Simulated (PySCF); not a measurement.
**C7H4F2O (SMILES C#Cc1occc1C(F)F): density, localisation and related maps**

```xyz
14

C     2.8674   -1.0561   -0.6163
C     1.6849   -0.9197   -0.4551
C     0.3041   -0.7566   -0.2568
O    -0.5425   -1.7845   -0.4510
C    -1.7795   -1.3434   -0.1842
C    -1.7630   -0.0331    0.1839
C    -0.4021    0.3609    0.1390
C     0.1603    1.6999    0.4583
F    -0.0919    2.0480    1.7490
F    -0.4117    2.6722   -0.3006
H     3.9004   -1.1718   -0.7570
H    -2.5825   -2.0454   -0.2894
H    -2.5944    0.5837    0.4549
H     1.2500    1.7454    0.3033
```

Geometry: GFN2-xTB, NEB image 0 of 0 to 8.

Method: PySCF 2.14.0, PBE0/pcSseg-1, SCF density, gas phase, non-relativistic.

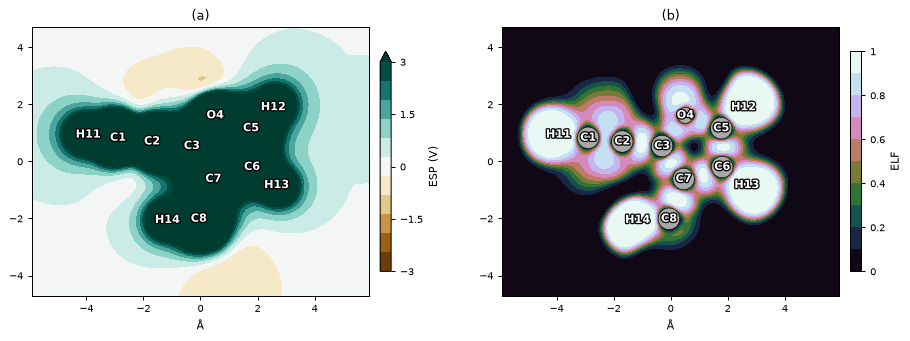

Figure 1. (a) electrostatic potential; (b) electron localisation function on the plane of atoms O4, C5 and C6. Grey discs cover the atomic cores in the ELF map.

What does the map show?

- The section cuts through C, O and H sites.
- C–C (1.20 Å): the ELF peaks at about 0.85 between the atoms: a short, multiple covalent bond.
- C–O (1.34 Å): the ELF peaks at about 0.90 between the atoms; a shared but strongly polarised pair.
- C–H (1.05 Å): the ELF climbs to about 1 towards the hydrogen, as it does in any bond to H; an ordinary covalent bond to hydrogen.
- C–C (1.36 Å): the ELF peaks at about 0.95 between the atoms, as expected for a covalent bond.
- The ELF also peaks beside O4, away from the bonds: lone-pair regions.
- In this plane, outside the dense part of the molecule, the potential is most negative (−0.8 V) near O4.

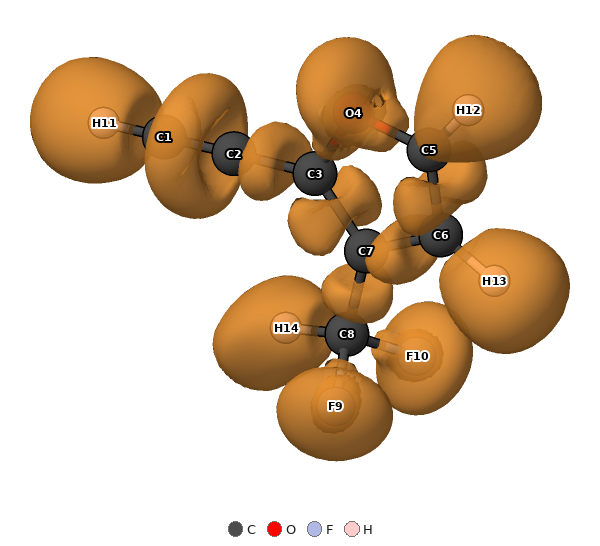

Figure 2. Isosurface of the ELF at 0.75 (orange), seen at a tilt. Core shells and regions of very low density are left out.

What do the ELF domains correspond to?

The ELF exceeds this value in six regions between bonded C–C atoms (shared pairs), four regions around hydrogen nuclei, two regions on F in which the atom's valence shell and bonds are merged and one region on O in which the atom's valence shell and bonds are merged.

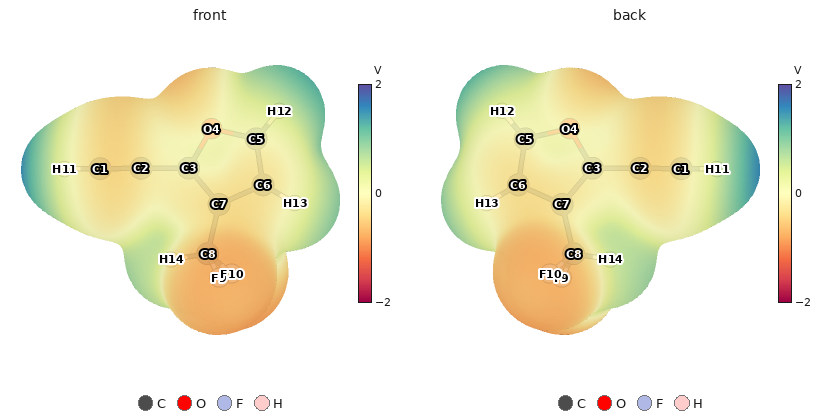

Figure 3. The molecular electrostatic potential painted on the density surface at 0.001 e/bohr³, seen from the front and from behind; the colour scale runs from red (negative) to blue (positive).

Where is the surface potential most negative and most positive?

The most negative region (about −0.9 V) lies over F9 and F10, the most positive (about +1.5 V) over H11.

How polar is the molecule by this calculation?

Its dipole moment is 1.66 D.

Timing: the PBE0/pcSseg-1 NMR shielding run behind this (14 atoms in its input) took 32 s (wall time) on one thread (processor not recorded).
